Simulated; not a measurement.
# A thicker film of Li2S (110) from two thinner ones

In a field along its normal an insulating film takes a dipole p. Written as a length, p/(ε₀AE), it should grow by 1 − 1/ε for each ångström added.

**Method.** Plane waves with PAW datasets (the program's set soft_2), PBEsol; antifluorite films relaxed at a bulk in-plane lattice constant near the measured one, then held in weak fields of both signs with a dipole correction (A is the cell's area, E the outer field).

| run | distance between the outer atoms (Å) | p/(ε₀AE) (Å) |
| --- | --- | --- |
| 4 units | 5.832 | 6.660 |
| 6 units | 9.833 | 9.632 |
| 9 units | 15.807 | ? |

Q: Estimate the withheld value from the rows shown.

Two rows fix a line: slope = (9.632 − 6.660) / (9.833 − 5.832) = 0.7428, intercept 2.3280. That slope means ε = 1/(1 − 0.7428) = 3.89. At 15.807 it gives 0.7428 × 15.807 + 2.3280 = 14.069 Å, beyond the rows fitted. Rounding of the rows alone allows about ±0.003 Å there; two rows can't show whether the line holds.

The run itself gives 14.083 Å: a miss of +0.014 Å, or 0.1 % of the value. The length is met to within 1 %, though ε is more sensitive than the length: the two thickest films give ε = 3.92.

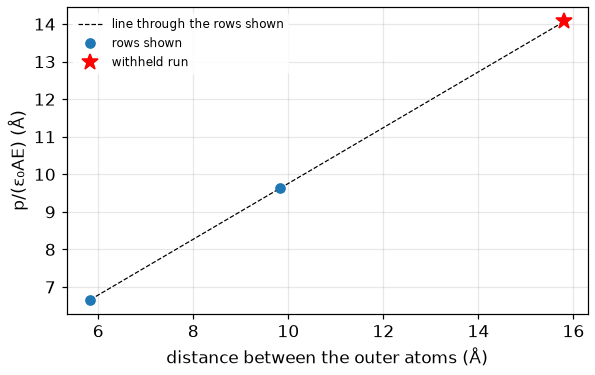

The fit and the withheld run.

Caveats: This is the electronic response alone. A unit is one step of the cut along the normal (a plane, a pair of planes or a cell), and the layers relax along it, away from their bulk spacing where the functional's lattice constant differs from the one held.

Wall times in the study that this comes from, which may hold more runs than are used here (PBEsol, Li2S, k-mesh 6×6×1, cutoff 420 eV), all on 4 threads of Arm Neoverse V2, shared host:

| run | atoms | runs | wall time |
| --- | --- | --- | --- |
| relaxation of atoms | 12 | 3 | 22 to 52 s each |
| SCF | 12 | 2 | 10 to 11 s each |
| relaxation of atoms | 18 | 1 | 1.7 min |
| SCF | 18 | 2 | 20 to 21 s each |
| relaxation of atoms and DOS | 27 | 1 | 3.9 min |
| SCF | 27 | 2 | 46 s each |
| relaxation of atoms | 27 | 2 | 97 s each |
